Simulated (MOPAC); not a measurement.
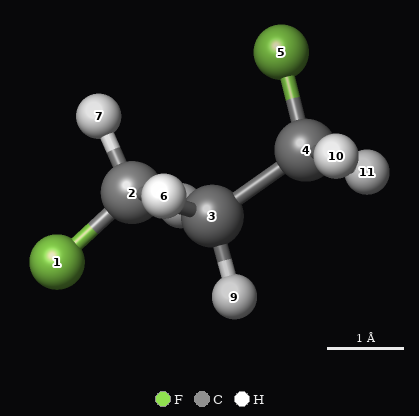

**Figure 1.** The structure as given in the input (ball-and-stick view, seen at a tilt; atoms are numbered from 1 in the order of the input).

**Geometry relaxation of C$_{3}$H$_{6}$F$_{2}$ (charge +1) (part 1 of 2)**

- system: C$_{3}$H$_{6}$F$_{2}$, charge +1, multiplicity 2
- method: PM7, unrestricted, dispersion built in (MOPAC 23.2.5)

The geometry was optimised with PM7.

Input file (job.mop)
```
UHF CHARGE=1 DISP CYCLES=300 GNORM=0.05 DOUBLET PM7 AUX(PRECISION=6) THREADS=1
C3H6F2 optimise

F -1.978604 1 1.390907 1 -0.043486 1
C -0.708432 1 1.031548 1 0.286546 1
C -0.368128 1 -0.279184 1 -0.433504 1
C 0.967696 1 -0.840140 1 0.058463 1
F 1.970172 1 0.004312 1 -0.304712 1
H -0.652927 1 0.918271 1 1.393789 1
H -0.021788 1 1.856781 1 -0.016429 1
H -0.345173 1 -0.118975 1 -1.531877 1
H -1.166197 1 -1.031963 1 -0.268318 1
H 0.986307 1 -0.950850 1 1.167839 1
H 1.171935 1 -1.839969 1 -0.392539 1
```

Run on 1 thread of Intel Xeon @ 2.50GHz (Skylake/Cascade Lake), 192 GiB of memory available, shared host.

Command:
```bash
mopac job.mop
```

The program's output
```
MOPAC v23.2.5
PM7 CALCULATION RESULTS

 *  PM7        - The PM7 Hamiltonian to be used
 *  DOUBLET    - SPIN STATE DEFINED AS A DOUBLET
 *  UHF        - UNRESTRICTED HARTREE-FOCK CALCULATION
 *
 *
 *
 *                 CHARGE ON SYSTEM = +1
 *
 *
 *
 *  THREADS=1  - MULTI-THREADING NOT USED
 *  CYCLES=    - DO A MAXIMUM OF 300 STEPS
 *  GNORM      - EXIT WHEN GRADIENT NORM DROPS BELOW 0.050
 *  AUX        - OUTPUT AUXILIARY INFORMATION
 *  DISP       - PRINT DISPERSION AND HYDROGEN BOND ENERGIES
UHF CHARGE=1 DISP CYCLES=300 GNORM=0.05 DOUBLET PM7 AUX(PRECISION=6) THREADS=1
 C3H6F2 optimise

   ATOM   CHEMICAL          X               Y               Z
  NUMBER   SYMBOL      (ANGSTROMS)     (ANGSTROMS)     (ANGSTROMS)

     1       F         -1.97860400  *   1.39090700  *  -0.04348600  *
     2       C         -0.70843200  *   1.03154800  *   0.28654600  *
     3       C         -0.36812800  *  -0.27918400  *  -0.43350400  *
     4       C          0.96769600  *  -0.84014000  *   0.05846300  *
     5       F          1.97017200  *   0.00431200  *  -0.30471200  *
     6       H         -0.65292700  *   0.91827100  *   1.39378900  *
     7       H         -0.02178800  *   1.85678100  *  -0.01642900  *
     8       H         -0.34517300  *  -0.11897500  *  -1.53187700  *
     9       H         -1.16619700  *  -1.03196300  *  -0.26831800  *
    10       H          0.98630700  *  -0.95085000  *   1.16783900  *
    11       H          1.17193500  *  -1.83996900  *  -0.39253900  *

          CARTESIAN COORDINATES

    NO.       ATOM           X           Y           Z

     1         F         -1.9786      1.3909     -0.0435
     2         C         -0.7084      1.0315      0.2865
     3         C         -0.3681     -0.2792     -0.4335
     4         C          0.9677     -0.8401      0.0585
     5         F          1.9702      0.0043     -0.3047
     6         H         -0.6529      0.9183      1.3938
     7         H         -0.0218      1.8568     -0.0164
     8         H         -0.3452     -0.1190     -1.5319
     9         H         -1.1662     -1.0320     -0.2683
    10         H          0.9863     -0.9509      1.1678
    11         H          1.1719     -1.8400     -0.3925

           Empirical Formula: C3 H6 F2  =    11 atoms

      MOLECULAR POINT GROUP   :   C1

 DOUBLET STATE CALCULATION

          UHF CALCULATION, NO. OF ALPHA ELECTRONS =   16
                           NO. OF BETA  ELECTRONS =   15

          Geometry optimization using EF

          DIAGONAL MATRIX USED AS START HESSIAN
```

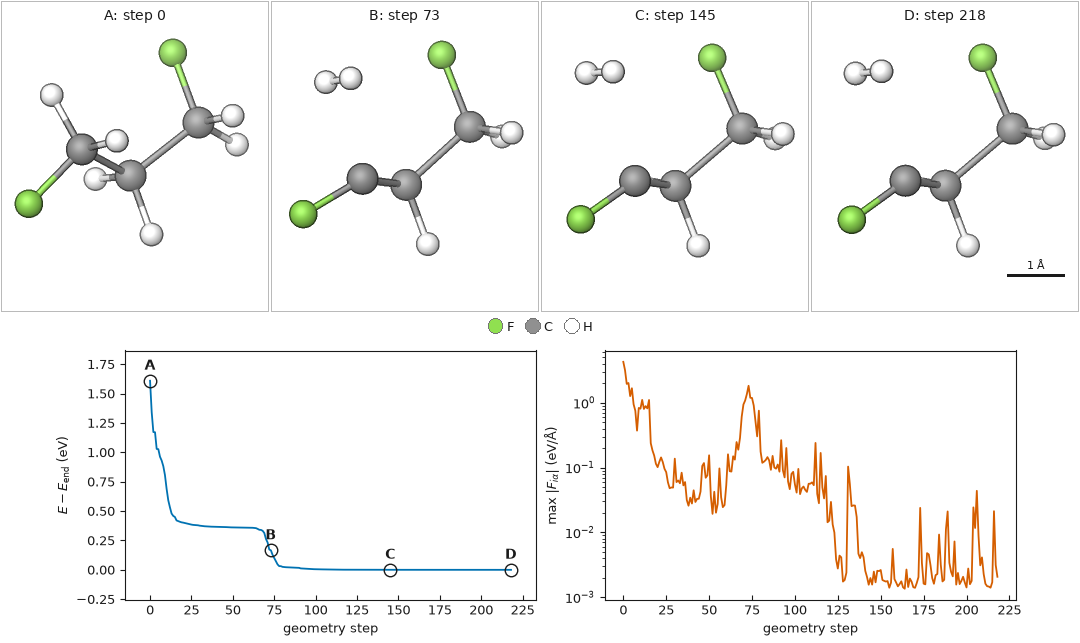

**Figure 2.** Frames of the relaxation (ball-and-stick view, seen at a tilt) above the curves, on which the letters mark them (steps are counted from 0).

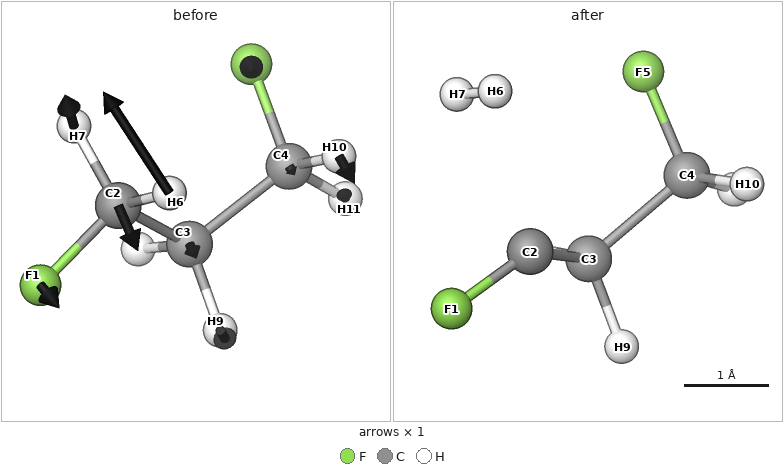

**Figure 3.** Before (left) and after (right) the relaxation, at one scale (ball-and-stick view, seen at a tilt). The black arrows give the displacements, at true length. Over 218 geometry steps the energy falls by 1.609 eV. The largest force component goes from 4.3 to 0.0021 eV/Å. The atom that moves furthest after the best rigid fit is H6 (1.47 Å). By element the largest moves are H 1.47 Å, C 0.60 Å, F 0.40 Å. Distances before and after: H6–H7 1.808 → 0.771 Å, C2–H6 1.114 → 2.136 Å, C2–H7 1.115 → 2.091 Å, C2–C3 1.534 → 1.421 Å. New bonds form: H6–H7 (1.81 → 0.77 Å). Bonds break: C2–H6 (1.11 → 2.14 Å), C2–H7 (1.12 → 2.09 Å). Among the angles that change: F1–C2–C3 108.6° → 131.6°, H8–C3–H9 105.1° → 100.9°, C2–C3–C4 110.9° → 113.4°. (Atoms are counted from 1 in the order of the input.)

```
 CYCLE:     1 TIME:   0.016 TIME LEFT:  2.00D  GRAD.:   171.786 HEAT:  170.1483
 CYCLE:     2 TIME:   0.008 TIME LEFT:  2.00D  GRAD.:   150.820 HEAT:  163.9556
 CYCLE:     3 TIME:   0.004 TIME LEFT:  2.00D  GRAD.:    94.216 HEAT:  160.0824
 CYCLE:     4 TIME:   0.004 TIME LEFT:  2.00D  GRAD.:   108.402 HEAT:  160.0430
 CYCLE:     5 TIME:   0.008 TIME LEFT:  2.00D  GRAD.:    59.289 HEAT:  156.7703
 CYCLE:     6 TIME:   0.008 TIME LEFT:  2.00D  GRAD.:    78.547 HEAT:  156.7172
 CYCLE:     7 TIME:   0.008 TIME LEFT:  2.00D  GRAD.:    43.139 HEAT:  155.2398
 CYCLE:     8 TIME:   0.008 TIME LEFT:  2.00D  GRAD.:    35.824 HEAT:  154.4942
 CYCLE:     9 TIME:   0.004 TIME LEFT:  2.00D  GRAD.:    25.213 HEAT:  153.3924
 CYCLE:    10 TIME:   0.008 TIME LEFT:  2.00D  GRAD.:    44.263 HEAT:  151.6387
[... 199 lines of further cycles ...]
 CYCLE:   210 TIME:   0.008 TIME LEFT:  2.00D  GRAD.:     0.209 HEAT:  133.0378
 CYCLE:   211 TIME:   0.004 TIME LEFT:  2.00D  GRAD.:     0.115 HEAT:  133.0377
 CYCLE:   212 TIME:   0.008 TIME LEFT:  2.00D  GRAD.:     0.082 HEAT:  133.0377
 CYCLE:   213 TIME:   0.004 TIME LEFT:  2.00D  GRAD.:     0.080 HEAT:  133.0378
 CYCLE:   214 TIME:   0.008 TIME LEFT:  2.00D  GRAD.:     0.080 HEAT:  133.0377
 CYCLE:   215 TIME:   0.004 TIME LEFT:  2.00D  GRAD.:     0.079 HEAT:  133.0377
 CYCLE:   216 TIME:   0.004 TIME LEFT:  2.00D  GRAD.:     0.082 HEAT:  133.0377
 CYCLE:   217 TIME:   0.008 TIME LEFT:  2.00D  GRAD.:     0.996 HEAT:  133.0391
 CYCLE:   218 TIME:   0.008 TIME LEFT:  2.00D  GRAD.:     0.155 HEAT:  133.0371
 CYCLE:   219 TIME:   0.004 TIME LEFT:  2.00D  GRAD.:     0.090 HEAT:  133.0371

 HEAT OF FORMATION IS ESSENTIALLY STATIONARY

 -------------------------------------------------------------------------------
 UHF CHARGE=1 DISP CYCLES=300 GNORM=0.05 DOUBLET PM7 AUX(PRECISION=6) THREADS=1
 C3H6F2 optimise

     GEOMETRY OPTIMISED USING EIGENVECTOR FOLLOWING (EF).
     SCF FIELD WAS ACHIEVED

                              PM7 CALCULATION

          FINAL HEAT OF FORMATION =        133.03711 KCAL/MOL =     556.62726 KJ/MOL

          TOTAL ENERGY            =     -31605.00673 KCAL/MOL = ELECTRONIC ENERGY + CORE-CORE REPULSION
          ENERGY OF ATOMS         =      31738.48181 KCAL/MOL
                              SUM =        133.47507 KCAL/MOL
          DISPERSION ENERGY       =         -0.43797 KCAL/MOL
                              SUM =        133.03711 KCAL/MOL = FINAL HEAT OF FORMATION

          TOTAL ENERGY            =      -1370.52281 EV
          ELECTRONIC ENERGY       =      -3851.44937 EV
          CORE-CORE REPULSION     =       2480.92657 EV
          COSMO AREA              =        116.75 SQUARE ANGSTROMS
          COSMO VOLUME            =        102.45 CUBIC ANGSTROMS

          GRADIENT NORM           =          0.09007          =       0.02716 PER ATOM
          IONIZATION POTENTIAL    =         17.266540 EV
          ALPHA SOMO LUMO (EV)    =        -17.267 -7.628
          BETA  SOMO LUMO (EV)    =        -17.805 -7.859
          NO. OF ALPHA ELECTRONS  =         16
          NO. OF BETA  ELECTRONS  =         15
          MOLECULAR WEIGHT        =         80.0772         POINT GROUP:  C1

          MOLECULAR DIMENSIONS (Angstroms)

            Atom       Atom       Distance
            H    11    F     1     4.60917
            H     9    H     6     3.80141
            H    10    H     8     2.76123

          SCF CALCULATIONS        =        234

          WALL-CLOCK TIME         =      1.176 SECONDS
          COMPUTATION TIME        =      0.973 SECONDS

   ATOM   CHEMICAL          X               Y               Z
  NUMBER   SYMBOL      (ANGSTROMS)     (ANGSTROMS)     (ANGSTROMS)

     1       F         -2.00373290  *   1.36900090  *   0.09606641  *
     2       C         -0.92635597  *   0.72861097  *   0.20920110  *
     3       C         -0.39762012  *  -0.36667115  *  -0.52586807  *
     4       C          0.93678204  *  -0.90873166  *   0.04908995  *
     5       F          1.86443420  *   0.06367781  *  -0.08817702  *
     6       H          0.39716232  *   2.25392561  *   0.90523805  *
     7       H          0.38615412  *   2.35514556  *   0.14064133  *
     8       H         -0.25035802  *  -0.11259719  *  -1.63185729  *
     9       H         -1.14138184  *  -1.22823572  *  -0.59972666  *
    10       H          0.84342855  *  -1.19201584  *   1.12769131  *
    11       H          1.26614829  *  -1.82099075  *  -0.51734994  *

                             CARTESIAN COORDINATES

   1    F       -2.003732897     1.369000897     0.096066410
   2    C       -0.926355969     0.728610972     0.209201105
   3    C       -0.397620122    -0.366671152    -0.525868072
   4    C        0.936782041    -0.908731659     0.049089948
   5    F        1.864434199     0.063677813    -0.088177018
   6    H        0.397162320     2.253925615     0.905238049
   7    H        0.386154124     2.355145555     0.140641325
   8    H       -0.250358016    -0.112597185    -1.631857291
   9    H       -1.141381839    -1.228235723    -0.599726659
  10    H        0.843428548    -1.192015841     1.127691314
  11    H        1.266148288    -1.820990746    -0.517349942

           Empirical Formula: C3 H6 F2  =    11 atoms

      MOLECULAR POINT GROUP   :   C1

          ALPHA EIGENVALUES
 -49.93932 -45.62504 -34.93027 -29.90580 -26.86177 -24.43262 -24.22404 -24.03093
 -22.34024 -21.68482 -21.30408 -20.69660 -19.64480 -18.81984 -17.97958 -17.26654
  -7.62832  -4.55980  -3.34034  -2.55297  -2.06734  -1.56456  -0.87640   0.00595
   0.39799   1.35044

           BETA EIGENVALUES
 -49.73557 -45.62298 -34.76235 -29.70729 -26.51927 -24.41577 -24.14766 -23.74013
 -22.34014 -21.66559 -21.16537 -20.41326 -19.54666 -18.72585 -17.80461  -7.85867
  -7.20871  -4.59700  -3.04428  -2.26656  -2.00652  -1.53106  -0.84848   0.01093
   0.40071   1.41118

              NET ATOMIC CHARGES AND DIPOLE CONTRIBUTIONS

  ATOM NO.   TYPE          CHARGE      No. of ELECS.   s-Pop       p-Pop
    1          F          -0.036127        7.0361     1.95975     5.07637
    2          C           0.699076        3.3009     1.40760     1.89332
    3          C          -0.490859        4.4909     1.08666     3.40420
    4          C          -0.028288        4.0283     1.11134     2.91694
    5          F          -0.154032        7.1540     1.97036     5.18367
    6          H           0.062420        0.9376     0.93758
    7          H           0.020812        0.9792     0.97919
    8          H           0.284955        0.7150     0.71505
    9          H           0.278760        0.7212     0.72124
   10          H           0.174420        0.8256     0.82558
   11          H           0.188863        0.8111     0.81114
 DIPOLE           X         Y         Z       TOTAL
 POINT-CHG.    -2.843    -1.642    -0.073     3.284
 HYBRID        -0.625     0.571    -0.560     1.015
 SUM           -3.468    -1.071    -0.632     3.685

          ATOMIC ORBITAL ELECTRON POPULATIONS

     Atom    s        px        py        pz
    1  F   1.95975   1.42914   1.74127   1.90596
    2  C   1.40760   0.62479   0.59103   0.67749
    3  C   1.08666   1.17052   1.08406   1.14961
    4  C   1.11134   0.81176   0.96549   1.13969
    5  F   1.97036   1.61764   1.58307   1.98296
    6  H   0.93758
    7  H   0.97919
    8  H   0.71505
    9  H   0.72124
   10  H   0.82558
   11  H   0.81114

                    (SZ)    =    0.500000
                    (S**2)  =    0.751787

          ATOMIC ORBITAL SPIN POPULATIONS

    Atom   Total    s     px     py     pz
         Atomic
    1  F  0.0756  0.000  0.043 -0.010  0.042
    2  C  0.7462  0.187  0.086  0.058  0.415
    3  C  0.1106  0.012 -0.001  0.045  0.054
    4  C  0.0066  0.001  0.003 -0.000  0.003
    5  F  0.0006  0.000  0.001 -0.000  0.000
    6  H  0.0158  0.016
    7  H  0.0250  0.025
    8  H  0.0142  0.014
    9  H  0.0038  0.004
   10  H  0.0014  0.001
   11  H  0.0002  0.000

 *                    *
 * JOB ENDED NORMALLY *
 *                    *

 TOTAL JOB TIME:             1.18 SECONDS

 == MOPAC DONE ==
```

Trajectory as extended XYZ (Å, eV, eV/Å), 20 of the 219 frames kept, from step=0 to step=218
```
11
Properties=species:S:1:pos:R:3:forces:R:3 step=0 energy=7.37833
F    -1.9786    1.3909   -0.0435    1.1328  -0.2221   0.3199
C    -0.7084    1.0315    0.2865   -2.3119  -1.9381  -3.6520
C    -0.3681   -0.2792   -0.4335    0.9773   1.6289   4.2717
C     0.9677   -0.8401    0.0585    0.1954   0.5229  -0.9769
F     1.9702    0.0043   -0.3047   -0.2853  -0.0486   0.1901
H    -0.6529    0.9183    1.3938    0.6140   0.1953   1.2285
H    -0.0218    1.8568   -0.0164    0.8622   1.0799   0.5063
H    -0.3452   -0.1190   -1.5319   -0.4887   0.0349  -1.4555
H    -1.1662   -1.0320   -0.2683   -0.7880  -0.6708  -0.7598
H     0.9863   -0.9508    1.1678   -0.0097  -0.2501   0.3126
H     1.1719   -1.8400   -0.3925    0.1019  -0.3322   0.0150
11
Properties=species:S:1:pos:R:3:forces:R:3 step=11 energy=6.36092
F    -1.9534    1.4222   -0.1338   -0.1408   0.2028   0.0935
C    -0.8015    0.9294    0.2540   -0.2604  -0.4232  -1.1057
C    -0.3554   -0.2787   -0.3898   -0.2953  -0.1644  -0.0457
C     0.9823   -0.8447    0.0659    0.3133   0.4004   0.3502
F     1.9373    0.0231   -0.3586    0.0136  -0.0296  -0.0792
H    -0.4427    1.2933    1.3712    0.2830   0.1750   0.6839
H     0.0212    1.8453    0.6684    0.1943   0.0482   0.0127
H    -0.4676   -0.2741   -1.5446    0.4215   0.3836   0.2013
H    -1.1725   -1.0573   -0.4098   -0.2056  -0.4540   0.3636
H     1.1267   -0.9673    1.1811   -0.3912   0.0486  -0.2421
H     1.1671   -1.8577   -0.3519    0.0675  -0.1875  -0.2325
11
Properties=species:S:1:pos:R:3:forces:R:3 step=23 energy=6.16132
F    -1.9367    1.5032   -0.1060   -0.0283  -0.1216  -0.0871
C    -0.8337    0.8815    0.1777   -0.0118  -0.0284   0.0105
C    -0.3906   -0.3589   -0.4142    0.0115   0.0011   0.0140
C     0.9862   -0.8448    0.0601    0.0256   0.0439   0.0231
F     1.8966    0.0850   -0.3182    0.0484   0.0422   0.0259
H    -0.3103    1.3310    1.3646    0.0741  -0.0320  -0.0064
H     0.0974    1.7738    0.6812    0.0953   0.0095   0.0024
H    -0.3855   -0.2809   -1.5531   -0.0566   0.0279   0.0116
H    -1.1446   -1.1910   -0.2639   -0.0971   0.0319   0.0169
H     1.0531   -0.9928    1.1642   -0.0630  -0.0242   0.0191
H     1.2459   -1.8355   -0.4072    0.0018   0.0498  -0.0300
```
